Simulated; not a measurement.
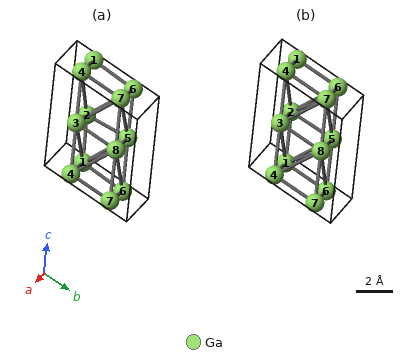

The structure of a crystal of Ga (a generated structure, set up in P1) (coarse preliminary run) before (left) and after (right) a relaxation, at one scale.

A ball-and-stick model of the cell of the calculation, seen slightly off an axis.

All numbers below come from an electronic-structure code, DFT PBE, scalar-relativistic, plane waves, PAW. Settings: plane-wave cutoff 420 eV; k-point mesh 6 × 6 × 6; occupations gaussian; smearing width 0.2 eV; no spin polarisation; cell and atoms relaxed; force threshold 0.025 eV/Å; at most 60 steps.

**Describe what moved and what it gained.**

The atom that moves furthest relative to the cell is Ga2 (0.17 Å roughly along +c). Cell: a 5.848 → 5.976 Å (+2.2 %), b 5.640 → 5.621 Å (−0.3 %), c 6.029 → 6.136 Å (+1.8 %), β 119.0° → 120.1°, γ 89.1° → 87.7°. Volume +3.1 %. Some distances before and after: Ga1–Ga2 2.775 → 3.044 Å, Ga1–Ga4 2.770 → 2.995 Å, Ga6–Ga7 2.775 → 2.984 Å, Ga5–Ga6 2.874 → 3.064 Å. Bond angles that change, for instance: Ga1–Ga6–Ga7 97.0° → 89.2°, Ga6–Ga1–Ga6 170.7° → 178.3°, Ga4–Ga7–Ga6 94.1° → 87.6°. The space group stays P1 (No. 1). After 3 accepted moves (4 points after the start) the energy has fallen by 26.0 meV per atom. Largest force component: 0.71 eV/Å at the start, 0.011 eV/Å at the end. Pressure: 2.23 GPa at the start and 0.00 GPa at the end. At 1 point the geometry stayed and the basis and grid were re-selected for the new cell (energy shift of 0.2 meV per atom at most each time).

The PBE cell relaxation behind this (8 atoms in its input) took 3.8 min on one thread of Intel Xeon 6975P-C (Granite Rapids), with a peak memory of 0.97 GiB. Launch command: `dft run input.yaml --threads 1 --pin off --max-ram 2560MiB --backend cpu --events-out ev --progress --plain --runs-dir out`. The host was shared, so the time is rough. The program was a development build.
